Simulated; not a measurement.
## La4Al7Ni (Ni on 12 % of the Al sites, one arrangement): spectral function in the small cell's zone

Aim: the bands of La4Al7Ni (Ni on 12 % of the Al sites, one arrangement) unfolded onto the small cell's zone, to see what the second element does to them. Spin–orbit coupling is left out of the bands unless a step names it.

Method: DFT, PBE+U, plane-wave PAW, default files, scalar-relativistic, in the first sound run; inputs show where later runs differ.

The structure was built from a prototype and need not be the compound's stable phase.

## Step 1: The structure

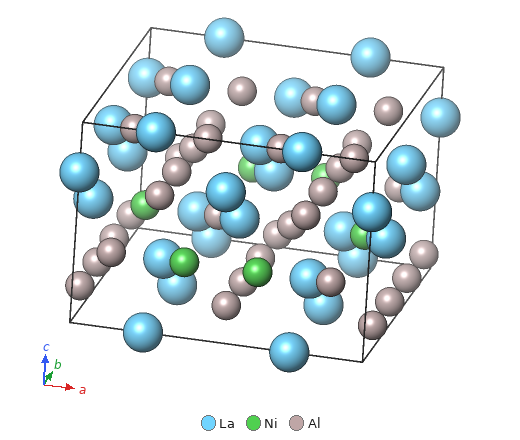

The starting structure, seen from a free direction (lanthanum blue, nickel green, aluminium light grey). This picture shows the conventional cell, with its axes. Some periodic images of atoms are drawn too.

## Step 2: Relaxation

Atoms near a foreign or missing neighbour move off the ideal sites, so they are relaxed first.

input.yaml

```yaml
crystal:
  lattice:
    - [8.0268123808, 0.0, 0.0]
    - [0.0, 8.0268123808, 0.0]
    - [0.0, 0.0, 8.0268123808]
  atoms:
    - { symbol: La, position: [0.75, 0.75, 0.75] }
    - { symbol: La, position: [0.25, 0.25, 0.75] }
    - { symbol: La, position: [0.25, 0.75, 0.25] }
    - { symbol: La, position: [0.75, 0.25, 0.25] }
    - { symbol: La, position: [0.5, 0.5, 0.5] }
    - { symbol: La, position: [0.0, 0.0, 0.5] }
    - { symbol: La, position: [0.0, 0.5, 0.0] }
    - { symbol: La, position: [0.5, 0.0, 0.0] }
    - { symbol: Ni, position: [0.375, 0.375, 0.125], spin: 1.0 }
    - { symbol: Al, position: [0.875, 0.875, 0.125] }
    - { symbol: Al, position: [0.875, 0.375, 0.625] }
    - { symbol: Al, position: [0.375, 0.875, 0.625] }
    - { symbol: Ni, position: [0.375, 0.125, 0.375], spin: 1.0 }
    - { symbol: Al, position: [0.875, 0.625, 0.375] }
    - { symbol: Al, position: [0.875, 0.125, 0.875] }
    - { symbol: Al, position: [0.375, 0.625, 0.875] }
    - { symbol: Al, position: [0.125, 0.375, 0.375] }
    - { symbol: Al, position: [0.625, 0.875, 0.375] }
    - { symbol: Al, position: [0.625, 0.375, 0.875] }
    - { symbol: Al, position: [0.125, 0.875, 0.875] }
    - { symbol: Al, position: [0.125, 0.125, 0.125] }
    - { symbol: Al, position: [0.625, 0.625, 0.125] }
    - { symbol: Al, position: [0.625, 0.125, 0.625] }
    - { symbol: Al, position: [0.125, 0.625, 0.625] }
magnetization:
  spin_polarized: true
kpoints:
  mp_grid: { grid: [4, 4, 4] }
scf:
  occupations: { method: fermi_dirac, width: 0.05 }
  n_extra_bands: 25
hamiltonian:
  xc: pbe
  pseudopotentials: { kind: paw }
  hubbard:
    projectors: ortho-atomic
    sites: [{ species: La, l: f, u_eff: 6 }]
output:
  forces: true
relax:
  f_tol: 0.04
  max_steps: 40
```

The run is started by

```
> dft run input.yaml --threads 4 --pin off --max-ram 14336MiB --backend cpu --events-out ev --progress --plain --runs-dir out
```

Numbers of over 12 decimals in the logs are rounded to 6 here.

What it wrote:

```text
scf.n_extra_bands = 25 over 83 filled bands (N_el = 166.0): the run solves 108 bands
Engine: dft, aarch64-unknown-linux-gnu
Pseudopotentials: kind: paw
Pseudopotential: La, paw, valence charge 11, recommended cutoff 420 eV (normal), La.paw
Pseudopotential: Ni, paw, valence charge 18, recommended cutoff 420 eV (normal), Ni.paw
Pseudopotential: Al, paw, valence charge 3, recommended cutoff 420 eV (normal), Al.paw
Functional definition: PBE
  parameter kappa = 0.804
  parameter beta = 0.066725
  exchange = pbe_x(kappa = kappa, mu = beta*pi^2/3)
  correlation = pbe_c(beta = beta)
Crystal: 24 atoms, lattice volume = 517.165 Å³
Basis set: ecut = 420 eV, 10059 PW (Γ), exchange–correlation on 108×108×108 points (8 copies of the dense FFT grid, shifted against one another)
Bands: 108, of which v1, the nominal top of the filled ones, is band 83 counted from 1 (82 counted from 0)
Symmetry: 4 space group operations
Space group: Cmm2 (ITA 35), of the structure as read, at distance tolerance 8.0e-5 Å
Magnetic group: BNS 35.165 (UNI 263), of the structure as read, at distance tolerance 8.0e-5 Å
k-points: 21 of 64 (time reversal used)
Non-local potential: La, projectors of the file, l = 0: 3, l = 1: 2, l = 2: 2, l = 3: 3
Non-local potential: Ni, projectors of the file, l = 0: 3, l = 1: 2, l = 2: 3, l = 3: 1
Non-local potential: Al, projectors of the file, l = 0: 2, l = 1: 2, l = 2: 1
PAW form: soft (Blöchl's): semilocal exchange-correlation on the pseudo side does not see the compensation charge
PAW one-centre angular grid: La, 590 points (default); XC on 64 Gauss nodes
PAW one-centre angular grid: Ni, 590 points (default); XC on 64 Gauss nodes
PAW one-centre angular grid: Al, 110 points (default); XC on 64 Gauss nodes
Initial density: superposition of atomic densities (chi_scale 0.1, normalization cell, long waves kept (reshape's long-wave potential 0.08 eV rms))
Starting moments: Σ|m| = 2 μB on 2 of 24 sites
Initial wavefunctions: pseudopotential atomic-orbital guess
Functional: x = pbe(κ = 0.804, μ = 0.219515), c = pbe(β = 0.066725)
SCF iter   1: F=—  HF=-69224.842098 eV  |F-HF|=—  |Δ(HF+E_count)|=         —  Δρ=1.77e-1 (↑1.13e-1 ↓1.77e-1)  dr2=5.88e2  dr2_m=5.06e0  M=4.579 μB ∫|m|=5.044 μB  β_m=1.00  ethr=3.10e-3  ⟨swp⟩=7.2  Hψ=21553  notcnv=0  defer=14
preconditioner: auto → Kerker (q_TF=auto, 2.258 Å⁻¹)  [metal: Δε(μ)=0.003 eV  Ē_g=9.288 eV  σ=0.050 eV  W_gap=0.02  n_scr=92 (ndim 8)  ℏωp=18.9 eV  f_vac=0.000  D(μ)=26.78/eV (n_scr^D=250)]
spin=Collinear: Kerker preconditioning applied to the charge; magnetization (m = ρ↑ − ρ↓) channel mixes plain (no charge-response kernel on spin).
SCF iter   2: F=—  HF=-69266.180741 eV  |F-HF|=—  |Δ(HF+E_count)|=    4.13e1  Δρ=1.87e-1 (↑7.00e-2 ↓1.87e-1)  dr2=2.17e2  dr2_m=1.75e1  M=0.296 μB ∫|m|=0.411 μB  β_m=0.30  ethr=3.10e-3  ⟨swp⟩=5.0  Hψ=13400  notcnv=0  defer=256
SCF iter   3: F=—  HF=-69223.796961 eV  |F-HF|=—  |Δ(HF+E_count)|=    4.24e1  Δρ=1.11e-1 (↑3.39e-2 ↓1.11e-1)  dr2=8.30e1  dr2_m=7.63e0  M=0.253 μB ∫|m|=0.328 μB  β_m=0.30  ethr=3.10e-3  ⟨swp⟩=3.9  Hψ=11887  notcnv=0  defer=394
SCF iter   4: F=—  HF=-69218.188678 eV  |F-HF|=—  |Δ(HF+E_count)|=    5.61e0  Δρ=1.12e-1 (↑8.42e-2 ↓1.12e-1)  dr2=2.09e2  dr2_m=9.43e-1  M=2.933 μB ∫|m|=3.694 μB  β_m=1.00  ethr=3.10e-3  ⟨swp⟩=4.5  Hψ=11633  notcnv=0  defer=391
SCF iter   5: F=—  HF=-69220.763681 eV  |F-HF|=—  |Δ(HF+E_count)|=    2.58e0  Δρ=9.93e-2 (↑1.78e-2 ↓9.93e-2)  dr2=6.88e1  dr2_m=8.12e0  M=0.146 μB ∫|m|=0.371 μB  β_m=0.30  ethr=3.10e-3  ⟨swp⟩=4.0  Hψ=12348  notcnv=0  defer=291
SCF iter   6: F=—  HF=-69216.764474 eV  |F-HF|=—  |Δ(HF+E_count)|=    4.00e0  Δρ=6.88e-2 (↑1.35e-2 ↓6.88e-2)  dr2=3.98e1  dr2_m=3.71e0  M=0.154 μB ∫|m|=0.335 μB  β_m=0.30  ethr=3.10e-3  ⟨swp⟩=2.7  Hψ=7609  notcnv=0  defer=356
SCF iter   7: F=—  HF=-69214.659446 eV  |F-HF|=—  |Δ(HF+E_count)|=    2.11e0  Δρ=4.86e-2 (↑1.11e-2 ↓4.86e-2)  dr2=2.04e1  dr2_m=1.69e0  M=0.179 μB ∫|m|=0.333 μB  β_m=0.30  ethr=3.10e-3  ⟨swp⟩=2.7  Hψ=7021  notcnv=0  defer=376
SCF iter   8: F=—  HF=-69213.321930 eV  |F-HF|=—  |Δ(HF+E_count)|=    1.34e0  Δρ=2.27e-2 (↑1.26e-3 ↓2.27e-2)  dr2=3.59e0  dr2_m=6.39e-1  M=0.266 μB ∫|m|=0.439 μB  β_m=0.30  ethr=3.10e-3  ⟨swp⟩=2.6  Hψ=6768  notcnv=0  defer=373
SCF iter   9: F=—  HF=-69213.482466 eV  |F-HF|=—  |Δ(HF+E_count)|=   1.61e-1  Δρ=2.37e-2 (↑5.71e-3 ↓2.37e-2)  dr2=5.40e0  dr2_m=3.90e-1  M=0.200 μB ∫|m|=0.347 μB  β_m=0.30  ethr=2.16e-3  ⟨swp⟩=1.1  Hψ=4762  notcnv=0  defer=373
SCF iter  10: F=—  HF=-69213.263641 eV  |F-HF|=—  |Δ(HF+E_count)|=   2.19e-1  Δρ=1.46e-2 (↑1.46e-2 ↓7.09e-3)  dr2=2.20e0  dr2_m=7.39e-2  M=0.309 μB ∫|m|=0.538 μB  β_m=0.30  ethr=2.16e-3  ⟨swp⟩=3.0  Hψ=6210  notcnv=0  defer=373
SCF iter  11: F=—  HF=-69213.432151 eV  |F-HF|=—  |Δ(HF+E_count)|=   1.69e-1  Δρ=2.04e-2 (↑9.01e-3 ↓2.04e-2)  dr2=4.61e0  dr2_m=1.56e-1  M=0.158 μB ∫|m|=0.291 μB  β_m=0.30  ethr=1.33e-3  ⟨swp⟩=3.0  Hψ=7317  notcnv=0  defer=341
SCF iter  12: F=—  HF=-69213.227327 eV  |F-HF|=—  |Δ(HF+E_count)|=   2.05e-1  Δρ=8.78e-3 (↑8.78e-3 ↓3.61e-3)  dr2=8.75e-1  dr2_m=3.32e-2  M=0.220 μB ∫|m|=0.397 μB  β_m=0.30  ethr=1.33e-3  ⟨swp⟩=3.0  Hψ=6452  notcnv=0  defer=341
SCF iter  13: F=—  HF=-69213.196888 eV  |F-HF|=—  |Δ(HF+E_count)|=   3.04e-2  Δρ=3.53e-3 (↑2.05e-3 ↓3.53e-3)  dr2=1.11e-2  dr2_m=3.69e-2  M=0.171 μB ∫|m|=0.319 μB  β_m=0.30  ethr=5.27e-4  ⟨swp⟩=1.6  Hψ=5575  notcnv=0  defer=341
SCF iter  14: F=—  HF=-69213.198704 eV  |F-HF|=—  |Δ(HF+E_count)|=   1.82e-3  Δρ=2.84e-3 (↑1.79e-3 ↓2.84e-3)  dr2=4.82e-3  dr2_m=2.54e-2  M=0.153 μB ∫|m|=0.288 μB  β_m=0.30  ethr=6.68e-6  ⟨swp⟩=2.0  Hψ=5289  notcnv=0  defer=341
Mixer restart at iter 14: flushing history
spin-set hold released at iteration 14 (site moments contracting): the magnetisation degrees of freedom join the quasi-Newton model from the next iteration; the mixer history was flushed
SCF iter  15: F=—  HF=-69213.200639 eV  |F-HF|=—  |Δ(HF+E_count)|=   1.94e-3  Δρ=2.56e-3 (↑2.56e-3 ↓1.18e-3)  dr2=9.57e-3  dr2_m=1.65e-2  M=0.140 μB ∫|m|=0.265 μB  β_m=0.55  ethr=2.90e-6  ⟨swp⟩=2.0  Hψ=5293  notcnv=0  defer=341
SCF iter  16: F=—  HF=-69213.208548 eV  |F-HF|=—  |Δ(HF+E_count)|=   7.91e-3  Δρ=4.34e-3 (↑1.27e-3 ↓4.34e-3)  dr2=1.46e-1  dr2_m=1.14e-2  M=0.107 μB ∫|m|=0.210 μB  β_m=0.11  ethr=2.90e-6  ⟨swp⟩=3.0  Hψ=8813  notcnv=0  defer=341  recentre
SCF iter  17: F=—  HF=-69213.201298 eV  |F-HF|=—  |Δ(HF+E_count)|=   7.25e-3  Δρ=1.66e-3 (↑1.66e-3 ↓1.48e-3)  dr2=2.01e-4  dr2_m=1.17e-2  M=0.120 μB ∫|m|=0.229 μB  β_m=0.28  ethr=2.90e-6  ⟨swp⟩=2.9  Hψ=8628  notcnv=0  defer=341
[...]
SCF iter  14: F=—  HF=-69213.610911 eV  |F-HF|=—  |Δ(HF+E_count)|=   7.97e-3  Δρ=2.24e-3 (↑3.74e-4 ↓2.24e-3)  dr2=2.66e-2  dr2_m=4.27e-3  M=0.084 μB ∫|m|=0.179 μB  β_m=0.56  ethr=1.71e-6  ⟨swp⟩=3.0  Hψ=8540  notcnv=0  defer=349
SCF iter  15: F=—  HF=-69213.610641 eV  |F-HF|=—  |Δ(HF+E_count)|=   2.69e-4  Δρ=2.78e-4 (↑2.59e-4 ↓2.78e-4)  dr2=5.35e-4  dr2_m=3.07e-4  M=0.040 μB ∫|m|=0.099 μB  β_m=0.78  ethr=1.71e-6  ⟨swp⟩=2.5  Hψ=7107  notcnv=0  defer=349
SCF iter  16: F=—  HF=-69213.611290 eV  |F-HF|=—  |Δ(HF+E_count)|=   6.49e-4  Δρ=4.37e-4 (↑4.37e-4 ↓2.56e-4)  dr2=2.05e-3  dr2_m=4.65e-5  M=-0.001 μB ∫|m|=0.014 μB  β_m=0.81  ethr=3.22e-7  ⟨swp⟩=2.9  Hψ=8184  notcnv=0  defer=349
SCF iter  17: F=—  HF=-69213.611198 eV  |F-HF|=—  |Δ(HF+E_count)|=   9.14e-5  Δρ=5.09e-5 (↑5.09e-5 ↓2.16e-5)  dr2=1.11e-5  dr2_m=3.51e-6  M=0.002 μB ∫|m|=0.007 μB  β_m=0.90  ethr=3.22e-7  ⟨swp⟩=2.0  Hψ=5172  notcnv=0  defer=349
SCF iter  18: F=—  HF=-69213.611200 eV  |F-HF|=—  |Δ(HF+E_count)|=   1.35e-6  Δρ=2.68e-5 (↑6.63e-6 ↓2.68e-5)  dr2=5.00e-6  dr2_m=9.57e-7  M=0.001 μB ∫|m|=0.003 μB  β_m=0.88  ethr=6.69e-9  ⟨swp⟩=2.6  Hψ=7751  notcnv=0  defer=349
SCF iter  19: F=—  HF=-69213.611200 eV  |F-HF|=—  |Δ(HF+E_count)|=   4.13e-7  Δρ=1.07e-5 (↑5.35e-6 ↓1.07e-5)  dr2=3.35e-7  dr2_m=2.92e-7  M=0.000 μB ∫|m|=0.002 μB  β_m=0.81  ethr=3.01e-9  ⟨swp⟩=1.6  Hψ=4710  notcnv=0  defer=349
iter 20 did not close the SCF: its close was put off for a magnetic moment that had not settled (scf_convergence_deferred on its scf_iter line)
SCF iter  20: F=-69213.611200 eV  HF=-69213.611200 eV  |F-HF|=1.28e-8  |Δ(HF+E_count)|=   1.44e-7  Δρ=2.60e-6 (↑2.38e-6 ↓2.60e-6)  dr2=6.56e-9  dr2_m=2.88e-8  M=0.000 μB ∫|m|=0.001 μB  β_m=0.91  ethr=6.02e-11  ⟨swp⟩=2.0  Hψ=13480  notcnv=0
iter 21 did not close the SCF: its close was put off for a magnetic moment that had not settled (scf_convergence_deferred on its scf_iter line)
SCF iter  21: F=-69213.611200 eV  HF=-69213.611200 eV  |F-HF|=6.34e-9  |Δ(HF+E_count)|=   2.76e-8  Δρ=9.61e-7 (↑9.61e-7 ↓6.21e-7)  dr2=8.56e-9  dr2_m=6.38e-10  M=0.000 μB ∫|m|=0.000 μB  β_m=0.91  ethr=3.95e-12  ⟨swp⟩=1.3  Hψ=14279  notcnv=0
SCF iter  22: F=-69213.611200 eV  HF=-69213.611200 eV  |F-HF|=2.91e-11  |Δ(HF+E_count)|=   2.24e-9  Δρ=1.33e-7 (↑1.33e-7 ↓1.07e-7)  dr2=1.24e-10  dr2_m=2.56e-11  M=0.000 μB ∫|m|=0.000 μB  ethr=3.95e-12  ⟨swp⟩=1.5  Hψ=13062  notcnv=0
SCF 1 converged in 22 iterations: F = -69213.611200 eV  dr2 = 1.24e-10
SCF converged after 8 iterations
Magnetization: -0.0000 μB (83.0000 up, 83.0000 down)
Absolute magnetization: 0.0000 μB (∫|ρ↑−ρ↓|, with the PAW one-centre terms)
Spin contamination: 0.0000 ħ² per cell (⟨S²⟩ above its minimum at these occupations)
Per-site moments (μB) at R_I (Å): [(-2.3564969186885253e-8, 1.375796), (-2.3077605417118095e-7, 1.353976), (-2.3077605408991235e-7, 1.353976), (-7.632835995099536e-8, 1.349044), (5.772628809618382e-7, 1.317394), (-6.718726006625252e-7, 1.356569), (-6.718726010365824e-7, 1.356569), (5.772628813739364e-7, 1.317394), (-3.191239526374702e-6, 1.103406), (-2.4737514831288782e-8, 1.169605), (-2.4737514777523548e-8, 1.169605 [...]
Free energy (F): -69213.611200 eV
Harris-Foulkes:  -69213.611200 eV  (|F-HF|=1.26e-8)
Internal energy: -69213.495015 eV  (E = F + TS)
E sigma→0 (E₀):  -69213.553108 eV
Entropy (-TS):   -0.116185 eV (-4.841 meV/atom)
Fermi energy:    10.585729 eV
--- Per-component energies (eV) ---
  E_band       = -963.041419
  E_kinetic    = 2439.494851
  E_local      = -15470.559401  (includes V_loc(G=0)·N_el)
  E_nonlocal   = 2163.520718
  E_hartree    = 6662.507667
  E_xc         = -1849.839919
  E_vxc        = -1816.585634  (∫ρ·V_xc dr)
  E_hubbard    = 1.753373  (on-site DFT+U / exact-exchange correction)
  E_vhub       = 1.743899  (the Hubbard potential's part of the band-sum identity)
  E_paw        = -53125.779483  (= ΣΔE_a)
  E_vpaw       = -1605.655750  (= ΣTr[D̂ρ^β])
  E_aug_tail   = 0.001000  (compensation charges beyond the density's cutoff)
  E_ewald      = -10034.593823
  E_smearing   = -0.116185  (= −TS)
  E_closure    = 0.000000  (closes the sum)
  Σ components = -69213.611200   (vs F -69213.611200, Δ=0.00e0)
--- Forces (eV/Å), atoms counted from 1 ---
  atom   1  La     0.00902971    -0.00000000     0.00000000
  atom   2  La     0.00365930    -0.00000000     0.00000000
  atom   3  La     0.00365930    -0.00000000     0.00000000
  atom   4  La    -0.00782473     0.00000000     0.00000000
  atom   5  La    -0.00158520     0.00623305     0.00623305
  atom   6  La     0.00382480     0.00107197    -0.00107197
  atom   7  La     0.00382480    -0.00107197     0.00107197
  atom   8  La    -0.00158520    -0.00623305    -0.00623305
  atom   9  Ni    -0.00779153     0.01562987    -0.01562987
  atom  10  Al    -0.00129388     0.00313266     0.00143007
  atom  11  Al    -0.00129388    -0.00143007    -0.00313266
  atom  12  Al    -0.00223064     0.00037483    -0.00037483
  atom  13  Ni    -0.00779153    -0.01562987     0.01562987
  atom  14  Al    -0.00129388    -0.00313266    -0.00143007
  atom  15  Al    -0.00129388     0.00143007     0.00313266
  atom  16  Al    -0.00223064    -0.00037483     0.00037483
  atom  17  Al     0.00848228     0.00733694     0.00733694
  atom  18  Al    -0.00216981     0.00481550    -0.00287787
  atom  19  Al    -0.00216981    -0.00287787     0.00481550
  atom  20  Al     0.00196234     0.00229002     0.00229002
  atom  21  Al     0.00848228    -0.00733694    -0.00733694
  atom  22  Al    -0.00216981    -0.00481550     0.00287787
  atom  23  Al    -0.00216981     0.00287787    -0.00481550
  atom  24  Al     0.00196234    -0.00229002    -0.00229002
  max |Σ_I F_I| component: 7.08e-6 eV/Å
--- Band table (eV; the first three rows and the last of 42) ---
  k-point 0 ↑: bands = [... 79 lower, 10.2784, 10.4092, 10.5192, 10.6313, 10.6862, 11.0520, 11.1123, 11.1247, ... 21 higher]
  k-point 1 ↑: bands = [... 79 lower, 10.2146, 10.2974, 10.2999, 10.3300, 10.7076, 10.7289, 10.9111, 10.9691, ... 21 higher]
  k-point 2 ↑: bands = [... 79 lower, 9.9507, 10.0996, 10.1868, 10.4689, 10.6799, 10.7943, 10.8190, 10.9783, ... 21 higher]
  k-point 20 ↓: bands = [... 79 lower, 10.6829, 10.7922, 10.8164, 10.8312, 10.8870, 10.8978, 10.9047, 10.9914, ... 21 higher]
--- Relaxed structure (4 steps of the walk, 4 accepted, 0 SCFs on fresh bases) ---
  F+E_penalty+E_count = -69213.61120013 eV   max|allowed force component| = 1.563e-2 eV/Å
  atoms:
    - { symbol: La, position: [0.749222, 0.75, 0.75] }
    - { symbol: La, position: [0.248119, 0.25, 0.75] }
    - { symbol: La, position: [0.248119, 0.75, 0.25] }
    - { symbol: La, position: [0.743531, 0.25, 0.25] }
    - { symbol: La, position: [0.500695, 0.499517, 0.499517] }
    - { symbol: La, position: [-0.00168106, 0.0013092, 0.498691] }
    - { symbol: La, position: [-0.00168106, 0.498691, 0.0013092] }
    - { symbol: La, position: [0.500695, 0.000483128, 0.000483128] }
    - { symbol: Ni, position: [0.378187, 0.377530, 0.122470] }
    - { symbol: Al, position: [0.874681, 0.875827, 0.125607] }
    - { symbol: Al, position: [0.874681, 0.374393, 0.624173] }
    - { symbol: Al, position: [0.373057, 0.884193, 0.615807] }
    - { symbol: Ni, position: [0.378187, 0.122470, 0.377530] }
    - { symbol: Al, position: [0.874681, 0.624173, 0.374393] }
    - { symbol: Al, position: [0.874681, 0.125607, 0.875827] }
    - { symbol: Al, position: [0.373057, 0.615807, 0.884193] }
    - { symbol: Al, position: [0.150701, 0.365708, 0.365708] }
    - { symbol: Al, position: [0.614707, 0.882387, 0.373721] }
    - { symbol: Al, position: [0.614707, 0.373721, 0.882387] }
    - { symbol: Al, position: [0.125771, 0.876070, 0.876070] }
    - { symbol: Al, position: [0.150701, 0.134292, 0.134292] }
    - { symbol: Al, position: [0.614707, 0.617613, 0.126279] }
    - { symbol: Al, position: [0.614707, 0.126279, 0.617613] }
    - { symbol: Al, position: [0.125771, 0.623930, 0.623930] }
```

The job ended after 13 min (4 threads of Arm Neoverse V1, shared host; peak memory 3.2 GiB).

The steps of the relaxation:

| step | energy less that of the first step (eV) | largest force component (eV/Å) |
| --- | --- | --- |
| 1 | 0.0000 | 0.7593 |
| 2 | -0.3432 | 0.2627 |
| 3 | -0.4040 | 0.0413 |
| 4 | -0.4071 | 0.0156 |
| 4 | -0.4071 | 0.0156 |

Forces are held to the 4 operations that the run works with; a distortion that breaks them can't arise in this run.

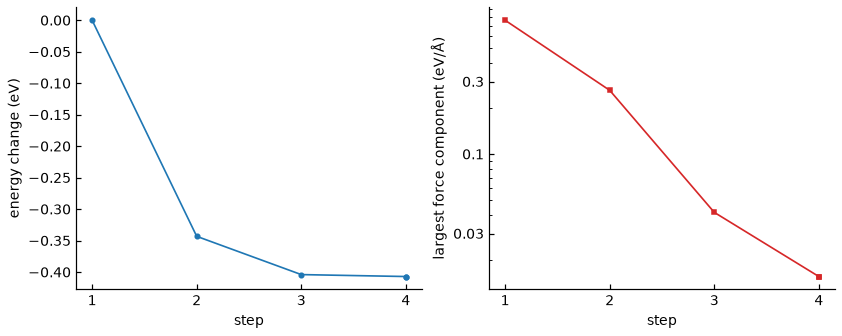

Energy and largest force along the relaxation.

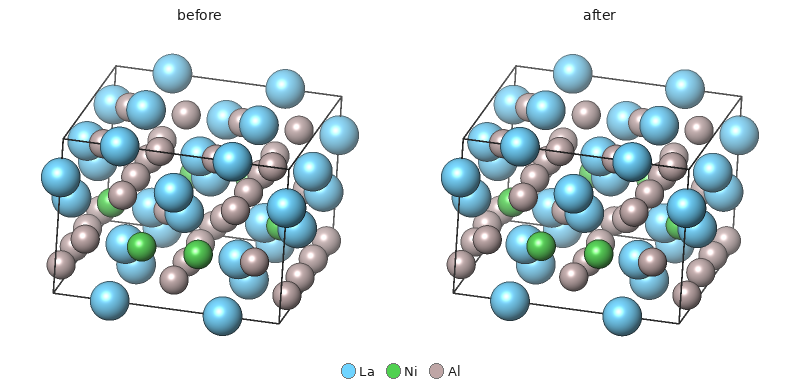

Before and after, at one scale.

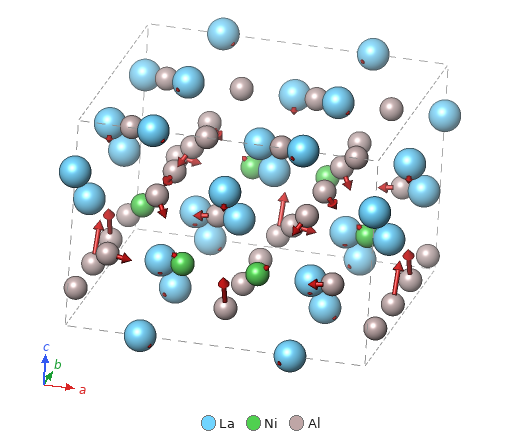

Displacements in the relaxation, exaggerated; the longest in the cell stands for 0.23 Å. Some periodic images of atoms are drawn too.

The atoms that moved most (Å):

| atom | dx | dy | dz | length |
| --- | --- | --- | --- | --- |
| Al21 | 0.206 | 0.075 | 0.075 | 0.232 |
| Al17 | 0.206 | -0.075 | -0.075 | 0.232 |
| Al12 | -0.016 | 0.074 | -0.074 | 0.106 |
| Al16 | -0.016 | -0.074 | 0.074 | 0.106 |
| Al19 | -0.083 | -0.010 | 0.059 | 0.102 |
| Al18 | -0.083 | 0.059 | -0.010 | 0.102 |
| Al23 | -0.083 | 0.010 | -0.059 | 0.102 |
| Al22 | -0.083 | -0.059 | 0.010 | 0.102 |

Numbers from this step:

| Quantity | Value |
| --- | --- |
| free energy | -69213.6112 eV |
| energy at zero smearing | -69213.5531 eV |
| smearing term TS | 0.1162 eV |
| Fermi energy | 10.59 eV |
| symmetry operations | 4 |

The relaxation ends 17 meV an atom lower, with a largest force component of 0.016 eV/Å. No moment survives the cycle: this start ends non-magnetic.

[end of part 1 of 3]

[Logs are printed without paths, hosts, clocks, repeated set-up lines and the standing remarks that a program may print on its own settings, such as how far it seeks lower states.]

[Hosts, paths, dates, database ids (printed as entryN), source tags and the programs' standing remarks are cut or masked in the printed files.]

[Maps of the electrostatic potential energy from the program leave out the sawtooth potential of an applied field or a dipole correction, so their vacuum need not be flat; work functions include it.]
